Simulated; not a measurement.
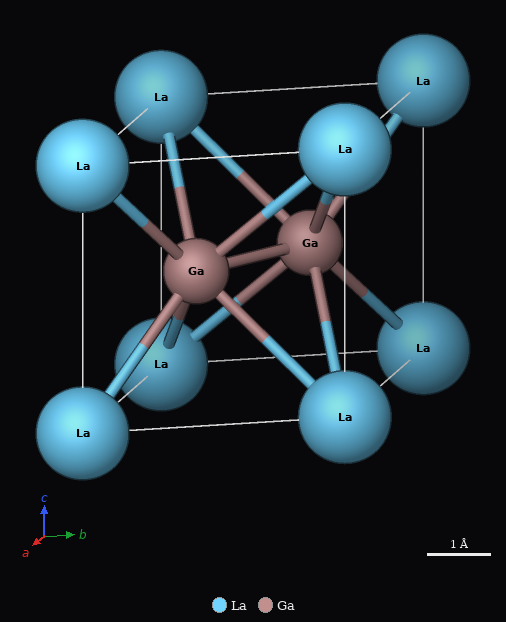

The structure as given in the input (ball-and-stick view of the cell of the calculation, seen slightly off an axis). An atom can appear more than once, as a periodic image.

## Single-point calculation, with input and output: LaGa$_{2}$

LaGa$_{2}$ (P6/mmm, 3 atoms in the cell), computed with DFT, r2SCAN, plane waves, PAW, no spin polarisation (unnamed code).

The structure was built on a prototype by a generator; it need not be a known phase.

The program's output
```
Warning: [file] the checks of this La dataset prove no rule for summing its radial tables, as where they were carried onto another mesh than they were made on, and Gregory's rule is taken, under which a leading mesh point left out moves its sums only by what lay on the interval it spanned. That does not make them correct, and they differ from Quantum ESPRESSO's on this file; a re-export a fraction of a mesh step off can move them. hamiltonian.pseudopotentials.radial_quadrature: simpson_from_first_knot sums it by `pw.x`'s rule; on a PAW file no value gives `pw.x`'s numbers. What more to know: hamiltonian.pseudopotentials.radial_quadrature, in the input reference
Warning: [file] the checks of this Ga dataset prove no rule for summing its radial tables, as where they were carried onto another mesh than they were made on, and Gregory's rule is taken, under which a leading mesh point left out moves its sums only by what lay on the interval it spanned. That does not make them correct, and they differ from Quantum ESPRESSO's on this file; a re-export a fraction of a mesh step off can move them. hamiltonian.pseudopotentials.radial_quadrature: simpson_from_first_knot sums it by `pw.x`'s rule; on a PAW file no value gives `pw.x`'s numbers. What more to know: hamiltonian.pseudopotentials.radial_quadrature, in the input reference
Engine: dft, aarch64-unknown-linux-gnu
Pseudopotentials: kind: paw
Pseudopotential: La, paw, valence charge 11, recommended cutoff 840 eV (normal), La.paw
Pseudopotential: Ga, paw, valence charge 13, recommended cutoff 3600 eV (normal), Ga.paw
Functional definition: r2SCAN
  parameter k0 = 0.174
  parameter k1 = 0.065
  parameter a1 = 4.9479
  exchange = r2scan_x(k0 = k0, k1 = k1, a1 = a1)
  correlation = r2scan_c
Crystal: 3 atoms, lattice volume = 72.479 Å³
Basis set: ecut = 3600 eV, 35539 PW (Γ), exchange–correlation on 360×360×360 points (64 copies of the dense FFT grid, shifted against one another)
Bands: 23, of which v1, the nominal top of the filled ones, is band 19 counted from 1 (18 counted from 0)
Symmetry: 24 space group operations
Space group: P6/mmm (ITA 191), of the structure as read, at distance tolerance 4.2e-5 Å
k-points: 60 of 648
Non-local potential: La, projectors of the file, l = 0: 2, l = 1: 2, l = 2: 2, l = 3: 2
Non-local potential: Ga, projectors of the file, l = 0: 2, l = 1: 2, l = 2: 2
PAW form: soft (Blöchl's): semilocal exchange-correlation on the pseudo side does not see the compensation charge
PAW frozen core: La, regenerated for the run's functional (the file was generated under x = pbe(κ = 0.804, μ = 0.2195149727645171), c = pbe(β = 0.06672455060314922))
PAW frozen core: Ga, regenerated for the run's functional (the file was generated under x = pbe(κ = 0.804, μ = 0.2195149727645171), c = pbe(β = 0.06672455060314922))
PAW one-centre angular grid: La, 974 points (default); XC on 160 Gauss nodes
PAW one-centre angular grid: Ga, 590 points (default); XC on 160 Gauss nodes
Initial density: superposition of atomic densities (chi_scale 0.1, normalization cell, long waves kept (reshape's long-wave potential 0.00 eV rms))
Initial wavefunctions: pseudopotential atomic-orbital guess
Functional: x = r2scan, c = r2scan; τ floored in thin density (d = 2e-4 eV/Å³)
iter 1 solved again at ethr=3.48e-3 eV; its pass at ethr=1.00e-1 eV (dr2=1.29e0 eV) is discarded
SCF iter   1: F=—  HF=-13828.885425 eV  |F-HF|=—  |Δ(HF+E_count)|=         —  Δρ=3.54e-2  dr2=1.25e0  dr2_τ=1.12e-2  ethr=3.48e-3  ⟨swp⟩=3.0  Hψ=8427  notcnv=0
preconditioner: auto → Kerker (q_TF=auto, 2.439 Å⁻¹)  [metal: Δε(μ)=0.010 eV  Ē_g=12.758 eV  σ=0.050 eV  W_gap=0.11  n_scr=20 (ndim 8)  ℏωp=25.8 eV  f_vac=0.000  D(μ)=2.16/eV (n_scr^D=20)]
SCF iter   2: F=—  HF=-13828.797895 eV  |F-HF|=—  |Δ(HF+E_count)|=   8.75e-2  Δρ=1.81e-2  dr2=3.08e-1  dr2_τ=4.39e-3  ethr=3.37e-3  ⟨swp⟩=4.3  Hψ=3426  notcnv=0
SCF iter   3: F=—  HF=-13828.815622 eV  |F-HF|=—  |Δ(HF+E_count)|=   1.77e-2  Δρ=8.06e-3  dr2=5.60e-2  dr2_τ=3.15e-4  ethr=8.32e-4  ⟨swp⟩=5.8  Hψ=3797  notcnv=0  defer=3
iter 4 solved again at ethr=9.47e-6 eV; its pass at ethr=1.51e-4 eV (dr2=3.50e-3 eV) is discarded
SCF iter   4: F=—  HF=-13828.826771 eV  |F-HF|=—  |Δ(HF+E_count)|=   1.11e-2  Δρ=1.76e-3  dr2=3.58e-3  dr2_τ=7.87e-5  ethr=9.47e-6  ⟨swp⟩=4.6  Hψ=6839  notcnv=0  defer=29
SCF iter   5: F=—  HF=-13828.828737 eV  |F-HF|=—  |Δ(HF+E_count)|=   1.97e-3  Δρ=6.77e-4  dr2=6.45e-4  dr2_τ=4.23e-6  ethr=9.47e-6  ⟨swp⟩=4.3  Hψ=3280  notcnv=0  defer=15
SCF iter   6: F=—  HF=-13828.828955 eV  |F-HF|=—  |Δ(HF+E_count)|=   2.18e-4  Δρ=1.75e-4  dr2=2.90e-5  dr2_τ=6.96e-7  ethr=1.74e-6  ⟨swp⟩=4.3  Hψ=3194  notcnv=0  defer=11
SCF iter   7: F=—  HF=-13828.828975 eV  |F-HF|=—  |Δ(HF+E_count)|=   1.97e-5  Δρ=5.04e-5  dr2=2.09e-6  dr2_τ=2.70e-8  ethr=7.82e-8  ⟨swp⟩=4.8  Hψ=4069  notcnv=0  defer=5
SCF iter   8: F=—  HF=-13828.828975 eV  |F-HF|=—  |Δ(HF+E_count)|=   7.27e-7  Δρ=1.09e-5  dr2=1.08e-7  dr2_τ=4.28e-9  ethr=5.64e-9  ⟨swp⟩=3.9  Hψ=3672  notcnv=0  defer=3
SCF iter   9: F=-13828.828975 eV  HF=-13828.828975 eV  |F-HF|=1.18e-8  |Δ(HF+E_count)|=   8.81e-8  Δρ=3.48e-6  dr2=1.03e-8  dr2_τ=1.80e-10  ethr=2.93e-10  ⟨swp⟩=4.5  Hψ=3890  notcnv=0  defer=2
the search or the solves at the SCF's close may have found levels that the self-consistency loop had missed (the run counts none). By its estimate they hold under 1e-12 electrons; where the run keeps them, the occupations were computed again with them
SCF 1 converged in 9 iterations: F = -13828.828975 eV  dr2 = 1.03e-8
  Residual-converged pass: ⟨swp⟩=3.8  Hψ=3886  notcnv=0  max |occ|·‖R‖ = 6.6e-6 eV (tolerance 6.7e-6 eV)  dr2=1.02e-8  dr2_τ=1.81e-10  dr2_onsite=2.00e-10  max |Δocc| = 5.1e-8
  greatest PAW one-centre occupation: 0.982 electrons in one spin orbital (limit 2), on the Ga atom at site 2 (counted from 0), in its partial waves of l = 2
```

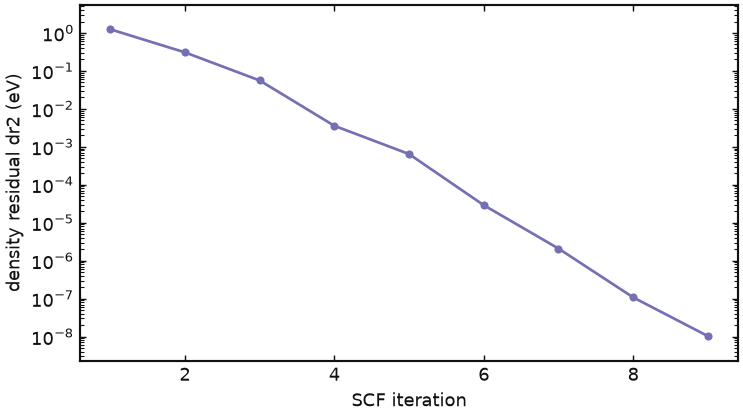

Convergence of the self-consistent field: density residual dr2 against the SCF iteration. The residual falls at every step.

```
SCF converged after 9 iterations
Free energy (F): -13828.828975 eV
Harris-Foulkes:  -13828.828975 eV  (|F-HF|=1.18e-8)
Internal energy: -13828.826794 eV  (E = F + TS)
E sigma→0 (E₀):  -13828.827885 eV
Entropy (-TS):   -0.002182 eV (-0.727 meV/atom)
Fermi energy:    10.885777 eV
--- Per-component energies (eV) ---
  E_band       = -92.920167
  E_kinetic    = 530.929773
  E_local      = -3749.897929  (includes V_loc(G=0)·N_el)
  E_nonlocal   = 138.164288
  E_hartree    = 1530.380874
  E_xc         = -354.276920
  E_vxc        = -371.115152  (∫ρ·V_xc dr)
  E_paw        = -8775.888734  (= ΣΔE_a)
  E_vpaw       = 279.577626  (= ΣTr[D̂ρ^β])
  E_aug_tail   = 0.000007  (compensation charges beyond the density's cutoff)
  E_vtau       = 18.657924  (kinetic-family band-sum trace: ∫τ·v_τ [+ j·A + Jᵃ·Aᵃ] dr)
  E_ewald      = -3147.018242
  E_core_change = -1.219911  (= ΣΔE_core)
  E_smearing   = -0.002182  (= −TS)
  E_closure    = 0.000000  (closes the sum)
  Σ components = -13828.828975   (vs F -13828.828975, Δ=0.00e0)
--- Forces (eV/Å), atoms counted from 1 ---
  atom   1  La    -0.00000000     0.00000000     0.00000000
  atom   2  Ga     0.00000000     0.00000000     0.00000000
  atom   3  Ga    -0.00000000    -0.00000000     0.00000000
  max |Σ_I F_I| component: 3.70e-17 eV/Å
--- Stress (GPa, compression-positive) ---
       -1.374087      -0.000000       0.000000
       -0.000000      -1.374087       0.000000
        0.000000       0.000000       0.317653
  P = ⅓ Tr σ = -0.8102 GPa (-8.102 kbar)
--- Band table (eV; the first three rows and the last of 60) ---
  k-point 0: bands = ["-22.9194", "-6.2128", "-6.0149", "-6.0149", "-4.0639", "-3.9946", "-3.9946", "-3.9605", "-3.9605", "-3.8103", "-3.8103", "-3.7279", "-3.7279", "-3.6840", "1.4705", "10.1881", "10.1881", "10.6652", "10.7639", "11.4317", "13.0374", "13.0374", "13.3287"]
  k-point 1: bands = ["-22.9179", "-6.2567", "-6.0120", "-6.0120", "-4.0608", "-3.9945", "-3.9945", "-3.9614", "-3.9614", "-3.8152", "-3.8152", "-3.7232", "-3.7232", "-3.6827", "1.6094", "9.6673", "10.2864", "10.2864", "11.5243", "11.5710", "12.8991", "12.8991", "13.3058"]
  k-point 2: bands = ["-22.9144", "-6.3591", "-6.0047", "-6.0047", "-4.0536", "-3.9944", "-3.9944", "-3.9634", "-3.9634", "-3.8255", "-3.8255", "-3.7136", "-3.7136", "-3.6796", "1.9691", "8.5646", "10.5650", "10.5650", "11.7963", "12.3356", "12.4760", "12.4760", "13.2108"]
  k-point 59: bands = ["-22.8824", "-6.3548", "-6.2271", "-6.2271", "-4.2147", "-4.0494", "-4.0494", "-4.0066", "-3.8195", "-3.8195", "-3.7061", "-3.7061", "-3.6857", "-3.5303", "4.3379", "4.3379", "8.8520", "10.2038", "10.2038", "13.1781", "13.3000", "13.3000", "13.3297"]
```

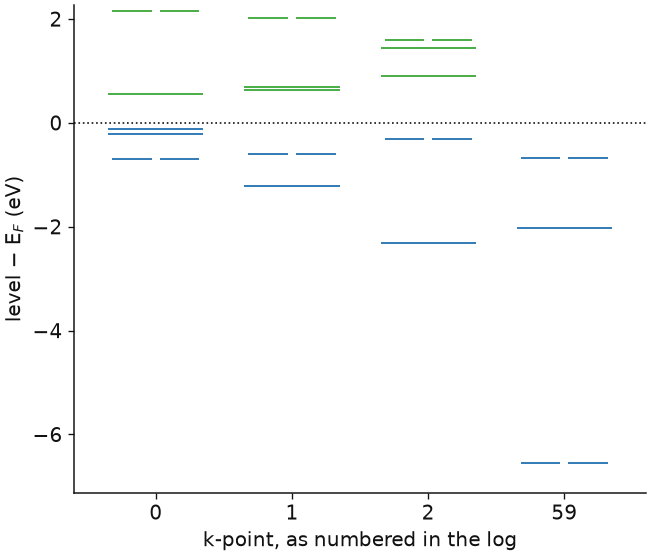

Kohn–Sham levels near the Fermi level (dotted) at the few k-points that the log prints; levels within 0.02 eV of each other stand side by side. The system is metallic on the full mesh.

The run was set up as follows.

The input
```yaml
crystal:
  lattice:
    - [4.3289620855, 0.0, 0.0]
    - [-2.1644810428, 3.7489911381, 0.0]
    - [0.0, 0.0, 4.4659689101]
  atoms:
    - { symbol: La, position: [0.0, 0.0, 0.0] }
    - { symbol: Ga, position: [0.3333333333, 0.6666666667, 0.5] }
    - { symbol: Ga, position: [0.6666666667, 0.3333333333, 0.5] }
kpoints:
  mp_grid: { grid: [9, 9, 8] }
hamiltonian:
  xc: r2scan
  pseudopotentials: { kind: paw, source: jth }
scf:
  occupations: { method: gaussian, width: 0.05 }
  eigensolver: { kind: davidson }
output:
  forces: true
  eigenvalues: true
  stress: true
```

Run as:
```bash
dft run input.yaml --threads 8 --pin off --max-ram 14336MiB --backend cpu --events-out ev --progress --plain --runs-dir out
```

Key numbers

| quantity | value |
| --- | --- |
| outcome | converged |
| space group (tolerance 0.01 Å) | P6/mmm (191) |
| electrons treated | 37 |
| free energy | −13828.8290 eV |
| Fermi energy | 10.886 eV |
| gap on the k-point mesh | none (metallic) |
| pressure | −0.81 GPa |
| largest force (length of the vector) | under 0.001 eV/Å |
| hardware | 8 threads of Arm Neoverse V2, 24 GiB of memory available, shared host |
| wall time | 45 s (CPU time 5.8 min) |
| peak memory | 6.3 GiB |

Remarks

Settings chosen away from the usual ones: hamiltonian.xc set to r2scan (from pbe); scf.eigensolver.kind set to davidson; hamiltonian.pseudopotentials set to {"kind": "paw", "source": "jth"}; basis.ecutwfc removed.
